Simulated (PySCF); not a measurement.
**Single-point calculation of C₂H₂ (charge +1)**

The run: single-point calculation of C₂H₂, charge +1, multiplicity 2. Method and program: HF/3-21G, UHF (PySCF 2.14.0).

The geometry is that of the parent species in another charge or spin state. The geometry comes from this level: PBE0-D4/def2-TZVP.

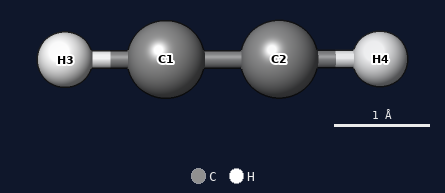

Figure 1. The input geometry (ball-and-stick view, seen on its broad side; atoms are numbered from 1 in the order of the input).

## Results in brief

```csv
quantity,value
outcome,converged
total energy,−76.022663 hartree
basis functions,22
⟨S²⟩,0.753
hardware,"1 thread of Arm Neoverse V2, 24 GiB of memory available, shared host"
peak memory,0.1 GiB
```

## Remarks

Further notes kept with the run: dipole of an ion depends on the origin.

## The input (input.py)
```python
from pyscf import gto, scf

mol = gto.M(
    atom='''
C        0.155500      -0.542100       0.200400
C       -0.155500       0.542100      -0.200400
H        0.432200      -1.506500       0.556900
H       -0.432200       1.506500      -0.556900
''',
    charge=1,
    spin=1,
    verbose=3,
    max_memory=1860,
    basis='3-21g',
)

mf = scf.UHF(mol)
mf.conv_tol = 1e-10
mf.kernel()
if not mf.converged:
    mf = mf.newton().run(mf.mo_coeff, mf.mo_occ)

etot = mf.e_tot
print('E = %.10f Eh' % etot)
```

Launched with:
```bash
OMP_NUM_THREADS=1 python input.py
```

## What the program printed
```
WARN: HOMO -0.303715426287632 >= LUMO -0.303715426287632

converged SCF energy = -76.0226627664154  <S^2> = 0.75288807  2S+1 = 2.002886
E = -76.0226627664 Eh
```

Time and hardware: the PySCF run behind this (4 atoms in its input) took 0.5 s (wall time) on one thread of Arm Neoverse V2. The machine was shared with other jobs.
